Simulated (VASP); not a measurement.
# ELF calculation, with input and output: HfN

System: HfN (2 atoms in the cell).
Method: Kohn-Sham DFT of a periodic cell, PBEsol, VASP PAW PBE potentials, recommended, no spin polarisation (VASP 6.6.1).

The structure was built on a prototype by a generator; it need not be a known phase.

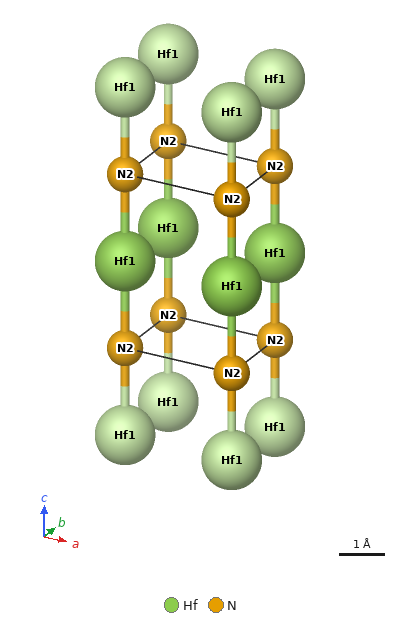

**Figure 1.** The input geometry (ball-and-stick view of the cell of the calculation, seen slightly off an axis; neighbours outside the cell are drawn fainter; atoms are numbered from 1 in the order of the input). Near neighbours in the crystal (not all of them lie inside the picture): Hf has 2 N at 1.98 Å; N has 2 Hf at 1.98 Å.

Summary

| quantity | value |
| --- | --- |
| outcome | converged |
| space group (tolerance 0.01 Å) | P6/mmm (191) |
| electrons treated | 15 |
| free energy | −17.8972 eV |
| Fermi energy of the self-consistent step | 1.555 eV |
| gap on the k-point mesh | none (metallic) |
| pressure | −2.89 GPa |
| largest force (length of the vector) | under 0.001 eV/Å |
| hardware | 1 thread of AMD EPYC (Zen 5), 192 GiB of memory available, shared host |
| wall time | 18 s |
| peak memory | 0.14 GiB |

Remarks

Spin–orbit coupling is left out, which matters for Hf. The cell holds an odd number of electrons but the run has no spin polarisation, so it comes out as a metal.

INCAR
```
ALGO = Fast
EDIFF = 1E-6
ENCUT = 520
GGA = PS
ISIF = 2
ISMEAR = 0
LASPH = T
LCHARG = T
LELF = T
LREAL = F
LWAVE = F
NELM = 80
PREC = Accurate
SIGMA = 0.02
```

KPOINTS
```
k-points
0
Gamma
  9 9 7
```

POSCAR
```
HfN
1.0
    3.4332100000      0.0000000000      0.0000000000
   -1.7166000000      2.9732400000      0.0000000000
    0.0000000000      0.0000000000      3.9698200000
Hf N
1 1
Direct
    0.0000000000      0.0000000000      0.5000000000
    0.0000000000      0.0000000000      0.0000000000
```

Run as:
```bash
cat potpaw_PBE.64/Hf_pv/POTCAR potpaw_PBE.64/N/POTCAR > POTCAR
mpirun -np 1 vasp_std > vasp.out
```

OSZICAR
```
N       E                     dE             d eps       ncg     rms          rms(c)
DAV:   1     0.329933023174E+02    0.32993E+02   -0.76807E+03  1056   0.120E+03
DAV:   2    -0.197684870577E+02   -0.52762E+02   -0.46591E+02  1419   0.219E+02
DAV:   3    -0.232719548409E+02   -0.35035E+01   -0.34602E+01  1305   0.457E+01
DAV:   4    -0.233362763439E+02   -0.64322E-01   -0.64099E-01  1301   0.621E+00
DAV:   5    -0.233379543965E+02   -0.16781E-02   -0.16778E-02  1319   0.873E-01    0.553E+01
RMM:   6    -0.193373963962E+02    0.40006E+01   -0.18473E+01  1126   0.239E+01    0.309E+01
RMM:   7    -0.186181625720E+02    0.71923E+00   -0.48825E+00  1057   0.172E+01    0.374E+01
RMM:   8    -0.179251685238E+02    0.69299E+00   -0.93107E-01  1109   0.832E+00    0.112E+01
RMM:   9    -0.178966187294E+02    0.28550E-01   -0.10875E-01  1253   0.248E+00    0.215E+00
RMM:  10    -0.178990582755E+02   -0.24395E-02   -0.30172E-02  1463   0.102E+00    0.164E+00
RMM:  11    -0.179012541638E+02   -0.21959E-02   -0.43559E-03  1400   0.455E-01    0.183E+00
RMM:  12    -0.178974336650E+02    0.38205E-02   -0.11171E-02  1365   0.735E-01    0.751E-01
RMM:  13    -0.178973584006E+02    0.75264E-04   -0.58885E-04  1287   0.252E-01    0.567E-01
RMM:  14    -0.178972687198E+02    0.89681E-04   -0.12118E-04  1235   0.105E-01    0.235E-01
RMM:  15    -0.178972289433E+02    0.39776E-04   -0.91507E-05  1214   0.690E-02    0.614E-02
RMM:  16    -0.178972298233E+02   -0.87999E-06   -0.13799E-05  1336   0.270E-02    0.556E-02
RMM:  17    -0.178972282886E+02    0.15347E-05   -0.64730E-06  1134   0.187E-02    0.256E-02
RMM:  18    -0.178972281278E+02    0.16084E-06   -0.51481E-06  1105   0.166E-02
   1 F= -.17897228E+02 E0= -.17897025E+02  d E =-.407134E-03
```

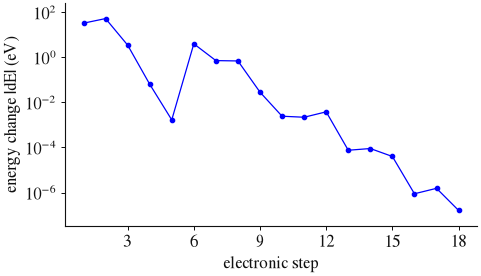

**Figure 2.** Convergence of the self-consistent field: energy change |dE| against the electronic step. It takes 18 electronic steps. The density is held fixed in the first few steps, and dE rises again when its update begins.

Parts of OUTCAR
```
EDIFF = 1E-6
   ENCUT = 520
   GGA = PS
   ISIF = 2
   ISMEAR = 0
   LASPH = T
   LREAL = F
   NELM = 80
   PREC = Accurate

 ion  position               nearest neighbor table
   1  0.000  0.000  0.500-   2 1.98   2 1.98
   2  0.000  0.000  0.000-   1 1.98   1 1.98

  LATTYP: Found a hexagonal cell.
 ALAT       =     3.4332100000
 C/A-ratio  =     1.1562997894

  Lattice vectors:

 A1 = (   3.4332100000,   0.0000000000,   0.0000000000)
 A2 = (  -1.7166000000,   2.9732400000,   0.0000000000)
 A3 = (   0.0000000000,   0.0000000000,   3.9698200000)

Analysis of symmetry for initial positions (statically):
=====================================================================
 Subroutine PRICEL returns:
 Original cell was already a primitive cell.

 Routine SETGRP: Setting up the symmetry group for a
 hexagonal supercell.

 Subroutine GETGRP returns: Found 24 space group operations
 (whereof 24 operations were pure point group operations)
 out of a pool of 24 trial point group operations.

The static configuration has the point symmetry D_6h.

Analysis of symmetry for dynamics (positions and initial velocities):
=====================================================================
 Subroutine PRICEL returns:
 Original cell was already a primitive cell.

 Routine SETGRP: Setting up the symmetry group for a
 hexagonal supercell.

 Subroutine GETGRP returns: Found 24 space group operations
 (whereof 24 operations were pure point group operations)
 out of a pool of 24 trial point group operations.

The dynamic configuration has the point symmetry D_6h.

 Subroutine INISYM returns: Found 24 space group operations
 (whereof 24 operations are pure point group operations),
 and found     1 'primitive' translations

----------------------------------------------------------------------------------------

                                     Primitive cell

  volume of cell :      40.5230

  direct lattice vectors                    reciprocal lattice vectors
     3.433210000  0.000000000  0.000000000     0.291272599  0.168166224  0.000000000
    -1.716600000  2.973240000  0.000000000     0.000000000  0.336333428  0.000000000
     0.000000000  0.000000000  3.969820000     0.000000000  0.000000000  0.251900590

  length of vectors
     3.433210000  3.433201372  3.969820000     0.336332582  0.336333428  0.251900590

  position of ions in fractional coordinates (direct lattice)
     0.000000000  0.000000000  0.500000000
     0.000000000  0.000000000  0.000000000

  ion indices of the primitive-cell ions
   primitive index   ion index
                 1           1
                 2           2

----------------------------------------------------------------------------------------

 KPOINTS: k-points

Automatic generation of k-mesh.
 Grid dimensions read from file:
 generate k-points for:    9    9    7

 Generating k-lattice:

  Cartesian coordinates                     Fractional coordinates (reciprocal lattice)
     0.032363622  0.018685136  0.000000000     0.111111111 -0.000000000  0.000000000
     0.000000000  0.037370381  0.000000000     0.000000000  0.111111111  0.000000000
     0.000000000  0.000000000  0.035985799     0.000000000  0.000000000  0.142857143

  Length of vectors
     0.037370287  0.037370381  0.035985799

  Shift w.r.t. Gamma in fractional coordinates (k-lattice)
     0.000000000  0.000000000  0.000000000

 Subroutine IBZKPT returns following result:
 ===========================================

 Found     48 irreducible k-points:

 Following reciprocal coordinates:
            Coordinates               Weight
  0.000000  0.000000  0.000000      1.000000
  0.111111 -0.000000  0.000000      6.000000
  0.222222  0.000000  0.000000      6.000000
  0.333333  0.000000  0.000000      6.000000
  0.444444  0.000000  0.000000      6.000000
  0.111111  0.111111  0.000000      6.000000
  0.222222  0.111111  0.000000     12.000000
  0.333333  0.111111  0.000000     12.000000
  0.444444  0.111111  0.000000      6.000000
  0.222222  0.222222  0.000000      6.000000
  0.333333  0.222222  0.000000     12.000000
  0.333333  0.333333  0.000000      2.000000
  0.000000  0.000000  0.142857      2.000000
  0.111111 -0.000000  0.142857     12.000000
  0.222222  0.000000  0.142857     12.000000
  0.333333  0.000000  0.142857     12.000000
  0.444444  0.000000  0.142857     12.000000
  0.111111  0.111111  0.142857     12.000000
  0.222222  0.111111  0.142857     24.000000
  0.333333  0.111111  0.142857     24.000000
  0.444444  0.111111  0.142857     12.000000
  0.222222  0.222222  0.142857     12.000000
  0.333333  0.222222  0.142857     24.000000
  0.333333  0.333333  0.142857      4.000000
 [... further k-points ...]
   k-points           NKPTS =     48   k-points in BZ     NKDIM =     48   number of bands    NBANDS=     11
   number of dos      NEDOS =    301   number of ions     NIONS =      2
   total plane-waves  NPLWV =  23520
   dimension x,y,z NGX =    28 NGY =   28 NGZ =   30
   dimension x,y,z NGXF=    56 NGYF=   56 NGZF=   60
   ions per type =               1   1
   NGX,Y,Z   is equivalent  to a cutoff of  13.56, 13.56, 12.56 a.u.
   NGXF,Y,Z  is equivalent  to a cutoff of  27.12, 27.12, 25.13 a.u.
 SYSTEM =  unknown system
   PREC   = accura    normal or accurate (medium, high low for compatibility)
   ISTART =      0    job   : 0-new  1-cont  2-samecut
   ICHARG =      2    charge: 1-file 2-atom 10-const
   ISPIN  =      1    spin polarized calculation?
   LNONCOLLINEAR =      F non collinear calculations
   LSORBIT =      F    spin-orbit coupling
   LASPH  =      T    aspherical Exc in radial PAW
   ENCUT  =  520.0 eV  38.22 Ry    6.18 a.u.   6.38  6.38  7.38*2*pi/ulx,y,z
   NELM   =     80;   NELMIN=  2; NELMDL= -5     # of ELM steps
   EDIFF  = 0.1E-05   stopping-criterion for ELM
   LREAL  =      F    real-space projection
   EDIFFG = 0.1E-04   stopping-criterion for IOM
   NSW    =      0    number of steps for IOM
   IBRION =     -1    ionic relax: 0-MD 1-quasi-New 2-CG
   NFREE  =      0    steps in history (QN), initial steepest desc. (CG)
   ISIF   =      2    stress and relaxation
   ISYM   =      2    0-nonsym 1-usesym 2-fastsym
   POTIM  = 0.5000    time-step for ionic-motion
   TEBEG  =    0.0;   TEEND  =   0.0 temperature during run
   PSTRESS=    0.0 pullay stress
   NELECT =      15.0000    total number of electrons
   NUPDOWN=      -1.0000    fix difference up-down
   EMIN   =  10.00;   EMAX   =-10.00  energy-range for DOS
   EFERMI =   0.00;   METHOD = LEGACY
   ISMEAR =     0;   SIGMA  =   0.02  broadening in eV -4-tet -1-fermi 0-gaus
   EFERMI_NEDOS =   21; number of points for ismear=-14 and -15
   IALGO  =     68    algorithm
   IMIX   =      4    mixing-type and parameters
     AMIX     =   0.40;   BMIX     =  1.00
     AMIX_MAG =   1.60;   BMIX_MAG =  1.00
  volume/ion in A,a.u.               =      20.26       136.73
  Fermi-wavevector in a.u.,A,eV,Ry     =   1.175452  2.221282 18.798996  1.381687
  Thomas-Fermi vector in A             =   2.311832
   LORBIT       =      0    0 simple, 1 ext, 2 COOP (PROOUT), +10 PAW based schemes
   GGA     = PS    functional components
   LHFCALC =     F    Hartree Fock is set to
   AEXX    =    0.0000 exact exchange contribution
   IVDW    =     0    specifies the selected vdW correction
   LEPSILON=     F    determine dielectric tensor
   LRPA    =     F    only Hartree local field effects (RPA)
 non-spin polarized calculation
 RMM-DIIS sequential band-by-band and
 Gauss-broadening in eV      SIGMA  =   0.02
  energy-cutoff  :      520.00
  volume of cell :       40.52
 maximum number of plane-waves:      1119
 NGX is ok and might be reduce to    28
   NGX = 13   NGY = 13   NGZ = 15

 number of electron      15.0000002 magnetization

 Free energy of the ion-electron system (eV)
  ---------------------------------------------------
  ext. energy  EPLUGINS =         0.00000000
  ---------------------------------------------------
  free energy    TOTEN  =       -17.89722813 eV

  energy without entropy =      -17.89682099  energy(sigma->0) =      -17.89702456

 E-fermi :   1.5553     XC(G=0):  -9.9025     alpha+bet : -8.7290

 val. band max:        1.5395214526   @ k =   0.2222   0.2222   0.2857
 cond. band min:       1.5598774923   @ k =   0.1111  -0.0000   0.1429
 fundamental gap:      0.0203560397
 Fermi energy:         1.5553224589

 k-point     1 :       0.0000    0.0000    0.0000
  band No.  band energies     occupation
      1     -28.6533      2.00000
      2     -28.6533      2.00000
      3     -28.4839      2.00000
      4     -11.6629      2.00000
      5      -1.8370      2.00000
      6       1.6099      0.00011
      7       2.0127      0.00000
      8       2.0127      0.00000
      9       3.4623      0.00000
     10       3.4624      0.00000
     11       5.8363      0.00000

 k-point     2 :       0.1111   -0.0000    0.0000
  band No.  band energies     occupation
      1     -28.6852      2.00000
      2     -28.6610      2.00000
      3     -28.4799      2.00000
      4     -11.6124      2.00000
      5      -1.6095      2.00000
      6       1.6375      0.00000
      7       1.8514      0.00000
      8       1.9411      0.00000
      9       3.2177      0.00000
     10       3.7584      0.00000
     11       5.3780      0.00000

 k-point     3 :       0.2222    0.0000    0.0000
  band No.  band energies     occupation
      1     -28.7653      2.00000
      2     -28.6803      2.00000
      3     -28.4698      2.00000
      4     -11.4825      2.00000
      5      -1.0936      2.00000
      6       1.4225      2.00000
      7       1.7217      0.00000
      8       1.7945      0.00000
      9       2.9877      0.00000
     10       4.5042      0.00000
     11       4.5595      0.00000

 k-point     4 :       0.3333    0.0000    0.0000
  band No.  band energies     occupation
      1     -28.8548      2.00000
      2     -28.7023      2.00000
      3     -28.4584      2.00000
      4     -11.3304      2.00000
      5      -0.7263      2.00000
      6       0.8689      2.00000
      7       1.6557      0.00000
      8       1.8618      0.00000
      9       3.6664      0.00000
     10       3.7104      0.00000
     11       5.4032      0.00000

 k-point     5 :       0.4444    0.0000    0.0000
  band No.  band energies     occupation
      1     -28.9125      2.00000
      2     -28.7165      2.00000
      3     -28.4508      2.00000
      4     -11.2282      2.00000
      5      -0.6469      2.00000
      6       0.4938      2.00000
      7       1.5735      0.19961
      8       2.0154      0.00000
      9       3.2053      0.00000
     10       5.2612      0.00000
     11       5.2865      0.00000

 [... the levels of 18 k-points are left out ...]

 k-point    24 :       0.3333    0.3333    0.1429
  band No.  band energies     occupation
      1     -28.8396      2.00000
      2     -28.8396      2.00000
      3     -28.4661      2.00000
      4     -10.8742      2.00000
      5      -0.3673      2.00000
      6      -0.3673      2.00000
      7       1.0867      2.00000
      8       2.8031      0.00000
      9       2.8031      0.00000
     10       4.9580      0.00000
     11       4.9581      0.00000

 [... further k-points ...]

------------------------ aborting loop because EDIFF is reached ----------------------------------------

  FORCE on cell =-STRESS in cart. coord.  units (eV):
  Direction    XX          YY          ZZ          XY          YZ          ZX
  --------------------------------------------------------------------------------------
  -------------------------------------------------------------------------------------
  Total       -0.4826499     -0.4826476     -1.2278889     -0.0000008      0.0000000      0.0000000
  in kB      -19.0827810    -19.0826901    -48.5476810     -0.0000321      0.0000000      0.0000000
  external PRESSURE =     -28.9043840 kB  Pullay stress =       0.0000000 kB

 VOLUME and BASIS-vectors are now :
 -----------------------------------------------------------------------------
  energy-cutoff  :      520.00
  volume of cell :       40.52
      direct lattice vectors                 reciprocal lattice vectors
     3.433210000  0.000000000  0.000000000     0.291272599  0.168166224  0.000000000
    -1.716600000  2.973240000  0.000000000     0.000000000  0.336333428  0.000000000
     0.000000000  0.000000000  3.969820000     0.000000000  0.000000000  0.251900590

 POSITION                                       TOTAL-FORCE (eV/Angst)
 -----------------------------------------------------------------------------------
      0.00000      0.00000      1.98491         0.000000      0.000000      0.000000
      0.00000      0.00000      0.00000        -0.000000      0.000000      0.000000
 -----------------------------------------------------------------------------------
    total drift:                                0.000000      0.000000      0.000000

  FREE ENERGIE OF THE ION-ELECTRON SYSTEM (eV)
  ---------------------------------------------------
  free  energy   TOTEN  =       -17.8972281278 eV

  energy  without entropy=      -17.8968209936  energy(sigma->0) =      -17.89702456
```

CONTCAR
```
HfN
   1.00000000000000
     3.4332099999999999    0.0000000000000000    0.0000000000000000
    -1.7165999999999999    2.9732400000000001    0.0000000000000000
     0.0000000000000000    0.0000000000000000    3.9698199999999999
  Hf              N
     1     1
Direct
     0.0000000000000000    0.0000000000000000    0.5000000000000000
     0.0000000000000000    0.0000000000000000    0.0000000000000000

  0.00000000E+00  0.00000000E+00  0.00000000E+00
  0.00000000E+00  0.00000000E+00  0.00000000E+00
```
